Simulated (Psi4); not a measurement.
## CH5GaO: single-point calculation

The run: single-point calculation of CH5GaO. Method and program: SCAN/def2-SVP, RKS (Psi4 1.11).

The geometry comes from this level: PBE0-D4/def2-TZVP.

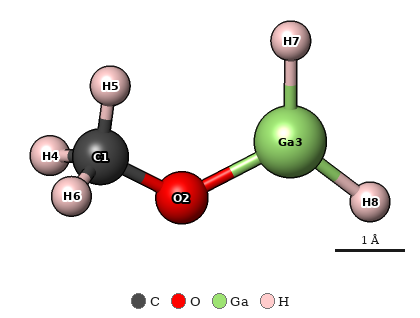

The input geometry (ball-and-stick view, seen at a tilt; atoms are numbered from 1 in the order of the input). Sticks mark near contacts.

## The input (calc.py)
```python
import psi4

psi4.set_memory('1600 MB')
psi4.set_num_threads(1)
psi4.set_output_file('output.dat', False)

m = psi4.geometry("""
C     -1.16558307     1.83794763    -0.79916518
O     -1.33282384    -0.51684010     0.40345653
Ga     1.32885541    -2.46042341     1.09471834
H     -2.26804929     1.81791653    -2.55226410
H      0.78272456     2.37387396    -1.27858870
H     -1.94755174     3.31495757     0.42386557
H      3.95689753    -1.38479130     0.27004186
H      0.64571942    -4.98264087     2.43793567
units au
symmetry c1
""")

psi4.set_options({
    'basis': 'def2-SVP',
    'puream': True,
    'scf_type': 'pk',
    'dft_radial_points': 35,
    'dft_spherical_points': 110,
})

energy_value = psi4.energy("scan", molecule=m)
print('E =', round(energy_value, 9))
```

Run on 1 thread of Intel Xeon (Granite Rapids), 12 GiB of memory available, shared host.

Run as:
```bash
python calc.py
```

## Log
```
Psi4 1.11 release

   => Loading Basis Set <=

    Name: DEF2-SVP
    Role: ORBITAL
    Keyword: BASIS

         ---------------------------------------------------------
                                   SCF
                              RKS Reference
                        1 Threads,   1525 MiB Core
         ---------------------------------------------------------

  ==> Geometry <==

    Molecular point group: c1
    Full point group: C1

    Geometry (in Bohr), charge = 0, multiplicity = 1:

       Center              X                  Y                   Z               Mass
    ------------   -----------------  -----------------  -----------------  -----------------
         C           -1.729194609481     3.354717851550    -1.501530344184    12.000000000000
         O           -1.896435379481     0.999930121550    -0.298908634184    15.994914619570
         GA           0.765243870519    -0.943653188450     0.392353175816    68.925573500000
         H           -2.831660829481     3.334686751550    -3.254629264184     1.007825032230
         H            0.219113020519     3.890644181550    -1.980953864184     1.007825032230
         H           -2.511163279481     4.831727791550    -0.278499594184     1.007825032230
         H            3.393285990519     0.131978921550    -0.432323304184     1.007825032230
         H            0.082107880519    -3.465870648450     1.735570505816     1.007825032230

  Running in c1 symmetry.

  Rotational constants: A =      1.27825  B =      0.13378  C =      0.12392 [cm^-1]
  Rotational constants: A =  38320.85888  B =   4010.75429  C =   3715.12426 [MHz]
  Nuclear repulsion =  184.254938847410500

  Charge       = 0
  Multiplicity = 1
  Electrons    = 50
  Nalpha       = 25
  Nbeta        = 25

  ==> Algorithm <==

  SCF Algorithm Type is PK.
  DIIS enabled.
  MOM disabled.
  Fractional occupation disabled.
  Guess Type is SAD.
  Energy threshold   = 1.00e-06
  Density threshold  = 1.00e-06
  Integral threshold = 1.00e-12

  ==> Primary Basis <==

  Basis Set: DEF2-SVP
    Blend: DEF2-SVP
    Number of shells: 39
    Number of basis functions: 85
    Number of Cartesian functions: 90
    Spherical Harmonics?: true
    Max angular momentum: 2

  ==> DFT Potential <==

   => LibXC <=

    Version 7.1.2

   => Composite Functional: SCAN <=

    Deriv               =              1
    GGA                 =           TRUE
    Meta                =           TRUE

    Exchange Hybrid     =          FALSE
    MP2 Hybrid          =          FALSE

   => Exchange Functionals <=

    1.0000   XC_MGGA_X_SCAN

   => Correlation Functionals <=

    1.0000   XC_MGGA_C_SCAN

   => LibXC Density Thresholds  <==

    XC_MGGA_C_SCAN:  1.00E-15
    XC_MGGA_X_SCAN:  1.00E-15

   => Molecular Quadrature <=

    Radial Scheme          =       TREUTLER
    Pruning Scheme         =           NONE
    Nuclear Scheme         =       TREUTLER

    Blocking Scheme        =         OCTREE
    BS radius alpha        =              1
    Pruning alpha          =              1
    Radial Points          =             35
    Spherical Points       =            110
    Total Points           =          30024
    Total Blocks           =            290
    Max Points             =            255
    Max Functions          =             84
    Weights Tolerance      =       1.00E-15

  ==> Integral Setup <==

  Using in-core PK algorithm.
   Calculation information:
      Number of atoms:                   8
      Number of AO shells:              39
      Number of primitives:             79
      Number of atomic orbitals:        90
      Number of basis functions:        85

      Integral cutoff                 1.00e-12
      Number of threads:                 1

  Performing in-core PK
  Using 13362680 doubles for integral storage.
  We computed 283681 shell quartets total.
  Whereas there are 304590 unique shell quartets.

  ==> DiskJK: Disk-Based J/K Matrices <==

    J tasked:                  Yes
    K tasked:                   No
    wK tasked:                  No
    Memory [MiB]:              993
    Schwarz Cutoff:          1E-12

  Cached 100.0% of DFT collocation blocks in 0.147 [GiB].

  Minimum eigenvalue in the overlap matrix is 1.1530050453E-02.
  Reciprocal condition number of the overlap matrix is 2.1999715170E-03.
    Using symmetric orthogonalization.

  ==> Pre-Iterations <==

  SCF Guess: Superposition of Atomic Densities via on-the-fly atomic UHF (no occupation information).

   -------------------------
    Irrep   Nso     Nmo
   -------------------------
     A         85      85
   -------------------------
    Total      85      85
   -------------------------

  ==> Iterations <==

                        Total Energy        Delta E     RMS |[F,P]|

   @RKS iter SAD: -2037.54330660558776   -2.03754e+03   0.00000e+00
   @RKS iter   1: -2039.16913795357823   -1.62583e+00   3.00169e-02 DIIS/ADIIS
   @RKS iter   2: -1994.09344106055642    4.50757e+01   1.02809e-01 ADIIS
   @RKS iter   3: -2038.57679931447751   -4.44834e+01   4.23279e-02 DIIS/ADIIS
   @RKS iter   4: -2040.96928719087646   -2.39249e+00   5.37552e-03 DIIS/ADIIS
   @RKS iter   5: -2040.88949950482652    7.97877e-02   6.54602e-03 DIIS/ADIIS
   @RKS iter   6: -2041.02726049987405   -1.37761e-01   4.22396e-04 DIIS/ADIIS
   @RKS iter   7: -2041.02774113834425   -4.80638e-04   1.97529e-04 DIIS/ADIIS
   @RKS iter   8: -2041.02787503586251   -1.33898e-04   4.51837e-05 DIIS
   @RKS iter   9: -2041.02788228772306   -7.25186e-06   4.21401e-06 DIIS
   @RKS iter  10: -2041.02788235038156   -6.26585e-08   1.02422e-06 DIIS
   @RKS iter  11: -2041.02788235630010   -5.91854e-09   2.16258e-07 DIIS
  Energy and wave function converged.

  ==> Post-Iterations <==

   Electrons on quadrature grid:
      Ntotal   =   50.0023374934 ; deviation = 2.337e-03

    Orbital Energies [Eh]
    ---------------------

    Doubly Occupied:

       1A   -372.049311     2A    -45.767507     3A    -40.504761
       4A    -40.503212     5A    -40.502342     6A    -18.965922
       7A    -10.099161     8A     -5.471627     9A     -3.734085
      10A     -3.726701    11A     -3.725794    12A     -0.939506
      13A     -0.760277    14A     -0.756431    15A     -0.756043
      16A     -0.755295    17A     -0.752939    18A     -0.616817
      19A     -0.454507    20A     -0.403334    21A     -0.399319
      22A     -0.363215    23A     -0.288868    24A     -0.250880
      25A     -0.244123

    Virtual:

      26A     -0.061705    27A      0.011585    28A      0.040219
      29A      0.090513    30A      0.121784    31A      0.145046
      32A      0.150339    33A      0.174366    34A      0.193949
      35A      0.243963    36A      0.274434    37A      0.315652
      38A      0.344087    39A      0.389254    40A      0.438770
      41A      0.454354    42A      0.492726    43A      0.513556
      44A      0.567070    45A      0.574160    46A      0.665383
      47A      0.684485    48A      0.688951    49A      0.736934
      50A      0.794389    51A      0.836177    52A      0.989266
      53A      1.053026    54A      1.172255    55A      1.313325
      56A      1.418721    57A      1.495554    58A      1.506291
      59A      1.529723    60A      1.621282    61A      1.625742
      62A      1.679655    63A      1.748728    64A      1.770489
      65A      1.811149    66A      1.859437    67A      1.872195
      68A      1.893507    69A      1.958989    70A      2.029462
      71A      2.059675    72A      2.106631    73A      2.251802
      74A      2.347270    75A      2.353544    76A      2.409565
      77A      2.457094    78A      2.671910    79A      2.705275
      80A      2.871454    81A      2.895314    82A      2.911914
      83A      3.068840    84A      3.254232    85A      3.398549

    Final Occupation by Irrep:
              A
    DOCC [    25 ]
    NA   [    25 ]
    NB   [    25 ]

  @RKS Final Energy: -2041.02788235630010

   => Energetics <=

    Nuclear Repulsion Energy =            184.2549388474105001
    One-Electron Energy =               -3208.9681851026366530
    Two-Electron Energy =                1074.8209465795873712
    DFT Exchange-Correlation Energy =     -91.1355826806611020
    Empirical Dispersion Energy =           0.0000000000000000
    VV10 Nonlocal Energy =                  0.0000000000000000
    Total Energy =                      -2041.0278823563000969

Computation Completed

Properties will be evaluated at   0.000000,   0.000000,   0.000000 [a0]

Properties computed using the SCF density matrix

 Multipole Moments:

 ------------------------------------------------------------------------------------
     Multipole            Electronic (a.u.)      Nuclear  (a.u.)        Total (a.u.)
 ------------------------------------------------------------------------------------

 L = 1.  Multiply by 2.5417464519 to convert [e a0] to [Debye]
 Dipole X            :          3.8353340           -3.4724079            0.3629261
 Dipole Y            :         -7.3898605            7.5976662            0.2078057
 Dipole Z            :          3.3047139           -3.4483382           -0.1436243
 Magnitude           :                                                    0.4421838

 ------------------------------------------------------------------------------------

	total time  =          3 seconds =       0.05 minutes
```

## Standard output
```
E = -2041.027882356
```

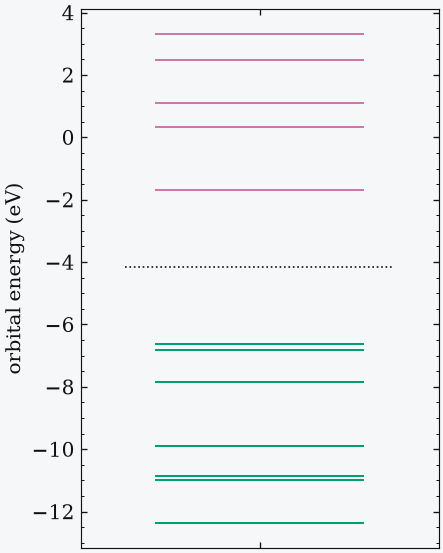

Orbital energies near the frontier; the dotted line parts filled from empty levels, and levels within 0.02 eV of each other stand side by side. Highest filled −6.64 eV, lowest empty −1.68 eV, 4.96 eV apart.

## Results in brief

| quantity | value |
| --- | --- |
| outcome | converged |
| total energy | −2041.027882 hartree |
| basis functions | 85 |
| HOMO | −6.64 eV |
| LUMO | −1.68 eV |
| dipole moment | 1.12 D |
| wall time | 4.2 s |
| peak memory | 0.46 GiB |
